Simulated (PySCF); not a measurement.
## Electronic structure of C2H7NPSi···H2O···H2O···H2O (SMILES [CH2]/N=C\[SiH2]P.O.O.O) (doublet) in real space

```json
{"atom": "C", "x (Å)": "-2.4169", "y (Å)": "-0.1440", "z (Å)": "-0.3695"}
{"atom": "N", "x (Å)": "-1.4618", "y (Å)": "0.6796", "z (Å)": "-0.1529"}
{"atom": "C", "x (Å)": "-0.2727", "y (Å)": "0.5484", "z (Å)": "0.3469"}
{"atom": "Si", "x (Å)": "0.7607", "y (Å)": "-1.0225", "z (Å)": "0.2959"}
{"atom": "P", "x (Å)": "2.8732", "y (Å)": "-0.3163", "z (Å)": "0.0943"}
{"atom": "H", "x (Å)": "-3.2021", "y (Å)": "0.1527", "z (Å)": "-1.0446"}
{"atom": "H", "x (Å)": "-2.5085", "y (Å)": "-1.0931", "z (Å)": "0.1477"}
{"atom": "H", "x (Å)": "0.1472", "y (Å)": "1.4575", "z (Å)": "0.7622"}
{"atom": "H", "x (Å)": "0.5786", "y (Å)": "-1.7813", "z (Å)": "1.5519"}
{"atom": "H", "x (Å)": "0.3328", "y (Å)": "-1.8870", "z (Å)": "-0.8053"}
{"atom": "H", "x (Å)": "3.3468", "y (Å)": "-0.9692", "z (Å)": "1.2271"}
{"atom": "H", "x (Å)": "3.2843", "y (Å)": "-1.3461", "z (Å)": "-0.7230"}
{"atom": "O", "x (Å)": "0.1905", "y (Å)": "2.4626", "z (Å)": "-2.1927"}
{"atom": "H", "x (Å)": "0.7907", "y (Å)": "2.8631", "z (Å)": "-1.5357"}
{"atom": "H", "x (Å)": "-0.6079", "y (Å)": "2.2267", "z (Å)": "-1.7105"}
{"atom": "O", "x (Å)": "1.7024", "y (Å)": "0.2407", "z (Å)": "-2.1380"}
{"atom": "H", "x (Å)": "1.1287", "y (Å)": "1.0340", "z (Å)": "-2.2451"}
{"atom": "H", "x (Å)": "2.0735", "y (Å)": "0.0422", "z (Å)": "-2.9984"}
{"atom": "O", "x (Å)": "2.1375", "y (Å)": "2.9168", "z (Å)": "-0.3236"}
{"atom": "H", "x (Å)": "2.9541", "y (Å)": "3.3953", "z (Å)": "-0.4776"}
{"atom": "H", "x (Å)": "2.3692", "y (Å)": "1.9748", "z (Å)": "-0.3123"}
```

Geometry: GFN2-xTB.

Computed with PBE0-D3(BJ)/def2-SVP, SCF density, gas phase (PySCF 2.14.0).

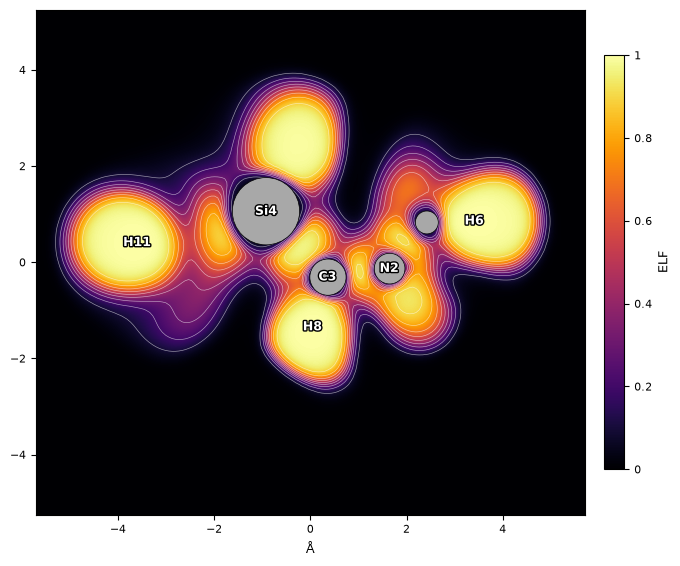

Figure 1. Electron localisation function on the plane of atoms Si4, C3 and H8. Grey discs cover the atomic cores.

What does the map show?

Answer.
- The plane passes through N, C, Si and H nuclei.
- C–N (1.30 Å): the ELF peaks at about 0.90 between the atoms: localised, covalent bonding.
- C–Si (1.88 Å): the ELF peaks at about 0.95 between the atoms: a covalent bond.
- C–H (1.08 Å): the ELF climbs to about 1 towards the hydrogen, as it does in any bond to H: a covalent bond by its length.
- The ELF also peaks beside N2, away from the bonds: non-bonding electrons, paired or unpaired.

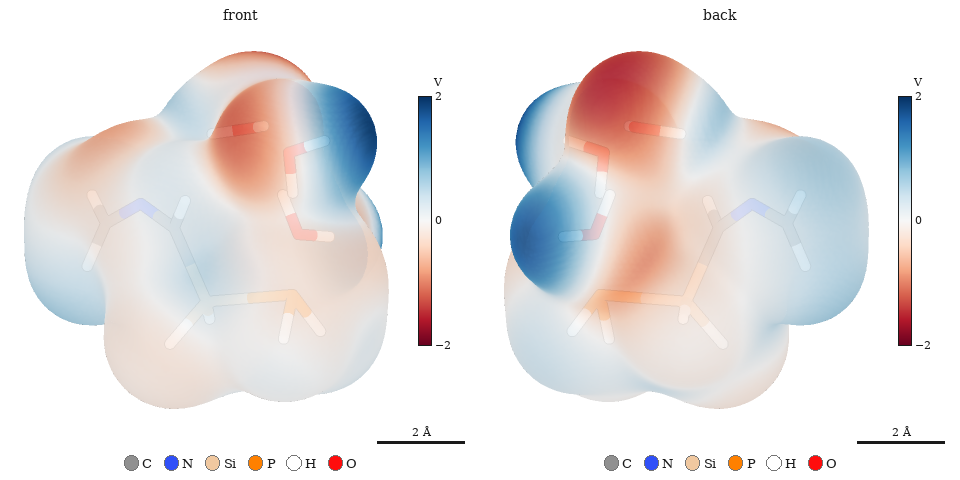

Figure 2. The electrostatic potential painted on the density surface at 0.001 e/bohr³, seen from the front and from behind; red is negative and blue positive.

Where is the surface potential most negative and most positive?

Answer. The most negative region (about −1.5 V) lies over O13, the most positive (about +1.8 V) over H20. O13 is a likely acceptor of a hydrogen bond.

Cost: the PySCF run behind this (21 atoms in its input) took 3.3 min of wall time on one thread of Arm Neoverse V2, with a peak memory of 0.63 GiB. The host was shared with other jobs, which can slow a run.
